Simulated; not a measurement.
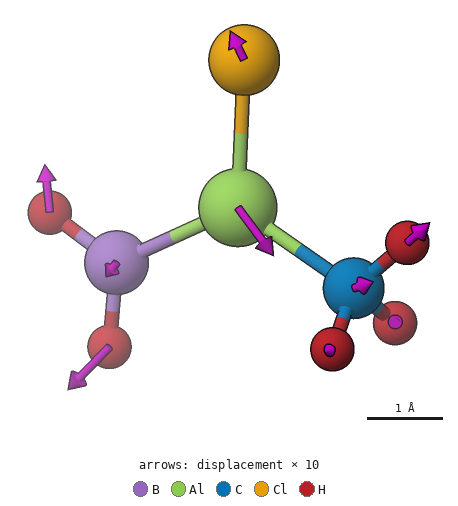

A relaxation of CH$_{5}$AlBCl. The starting structure is drawn; purple arrows show the displacements, 10 times their true length. The two geometries are superimposed by the best rigid fit.

The picture is a ball-and-stick view, seen at a tilt.

The run was meant to prepare an end point of a later path (torsion) calculation, from a guessed geometry; whether the relaxed structure still is that end point isn't judged here.

Level of theory: RKS LDA/cc-pVDZ.

Input
```yaml
crystal:
  periodic: [false, false, false]
  atoms:
    - { symbol: B, position_ang: [-0.71444, 1.78508, -0.74802] }
    - { symbol: Al, position_ang: [-0.15456, -0.22135, -0.59961] }
    - { symbol: C, position_ang: [0.63369, -1.08364, 1.02576] }
    - { symbol: Cl, position_ang: [-0.39841, -1.47056, -2.20127] }
    - { symbol: H, position_ang: [-1.17719, 2.25473, -1.72387] }
    - { symbol: H, position_ang: [-0.59055, 2.54156, 0.14346] }
    - { symbol: H, position_ang: [-0.02795, -1.04694, 1.89842] }
    - { symbol: H, position_ang: [0.85957, -2.14281, 0.85361] }
    - { symbol: H, position_ang: [1.56984, -0.61608, 1.35152] }
basis:
  gaussian: { orbitals: cc-pVDZ }
hamiltonian:
  xc: lda
relax:
  f_tol: 0.015
  max_steps: 40
output:
  orbitals: {}
```

Command:
```bash
dft run input.yaml --threads 1 --pin off --max-ram 2048MiB --backend cpu --events-out ev --progress --plain --runs-dir out
```

Q: What did the optimiser do to the structure, and how much energy did it gain?

A: Over 6 geometry steps the energy falls by 0.188 eV. The largest force component goes from 2 to 0.0091 eV/Å. The largest move after the best rigid fit is that of H6, 0.090 Å. Largest moves by element: H 0.090 Å, Al 0.084 Å, Cl 0.045 Å, C 0.034 Å, B 0.028 Å. Some distances before and after: Al2–Cl4 2.046 → 2.145 Å, Al2–C3 2.002 → 1.944 Å, B1–Al2 2.088 → 2.139 Å, B1–H5 1.178 → 1.221 Å. Bond angles that change, for instance: B1–Al2–Cl4 119.9° → 115.9°, B1–Al2–C3 125.3° → 128.6°, Al2–C3–H7 113.2° → 110.5°.

The LDA/cc-pVDZ relaxation behind this (9 atoms in its input) took 13 s of wall time on one thread of Intel Xeon 6975P-C (Granite Rapids), with a peak memory of 0.16 GiB. The host was shared, and the program was a development build.
